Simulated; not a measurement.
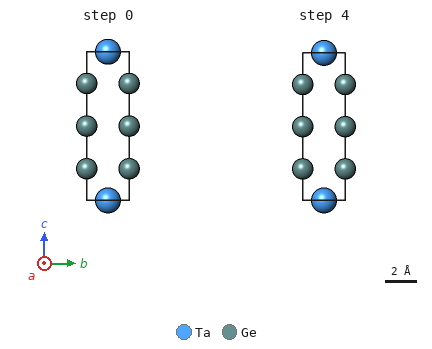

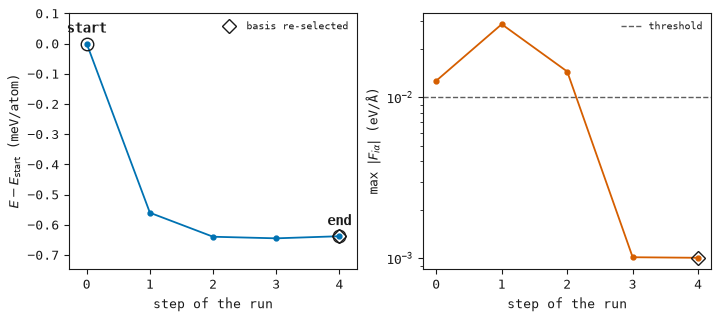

First and last geometry of a relaxation of solid TaGe3 (a generated structure, set up in P4/mmm), with the history of the run. A spheres-only model of the cell of the calculation, seen along the a axis.

All numbers below come from DFT PBE, scalar-relativistic, plane waves, PAW.

Input
```yaml
crystal:
  lattice:
    - [2.8081378463, 0.0, 0.0]
    - [0.0, 2.8081378463, 0.0]
    - [0.0, 0.0, 9.8390179585]
  atoms:
    - { symbol: Ta, position: [0.5, 0.5, 0.0] }
    - { symbol: Ge, position: [0.0, 0.0, 0.2133147754] }
    - { symbol: Ge, position: [0.0, 0.0, 0.7866852246] }
    - { symbol: Ge, position: [0.0, 0.0, 0.5] }
basis:
  ecutwfc: 420
kpoints:
  mp_grid: { grid: [16, 16, 6] }
hamiltonian:
  xc: pbe
scf:
  occupations: { method: gaussian, width: 0.1 }
output:
  forces: true
  stress: true
  eigenvalues: true
relax:
  adjacent_minimum: "off"
  f_tol: 0.01
  max_steps: 80
  cell: { stress_tol: 0.05 }
```

Command:
```bash
dft run input.yaml --threads 1 --pin off --max-ram 2560MiB --backend cpu --events-out ev --progress --plain --runs-dir out
```

Q: Read the history and describe the run.

A: It converged. The largest moves relative to the cell, 0.004 Å, are those of Ge2 and Ge3. Ge2 goes along +c. Ta stays in place. The drawn cell changes as follows: a = b 2.808 → 2.816 Å (+0.3 %), c 9.839 → 9.762 Å (−0.8 %); the volume changes by −0.2 %. Some distances before and after: Ta1–Ta1 2.808 → 2.816 Å, Ta1–Ge2 2.889 → 2.884 Å. The space group stays P4/mmm (No. 123). The energy falls by 0.6 meV per atom in 3 accepted moves (4 points after the start). Largest force component: 0.013 eV/Å at the start, 0.001 eV/Å at the end. Pressure: −0.06 GPa at the start and 0.00 GPa at the end. The SCF was repeated once at an unchanged geometry on a basis and grid sized afresh for the cell, which shifted the energy by less than 0.05 meV per atom at most. The run took 58 s on 1 thread of Intel(R) Xeon(R) 6975P-C (Granite Rapids) (shared host), peak memory 0.68 GiB.

```
step  E − E(0), meV/atom  largest force component, eV/Å  pressure, GPa  volume, Å³/atom                      note
   0                0.00                         0.0127          -0.06           19.397                          
   1               -0.56                         0.0285           0.04           19.352                          
   2               -0.64                         0.0145          -0.03           19.348                          
   3               -0.64                         0.0010           0.00           19.352                          
   4               -0.64                         0.0010           0.00           19.352  same geometry, new basis
```
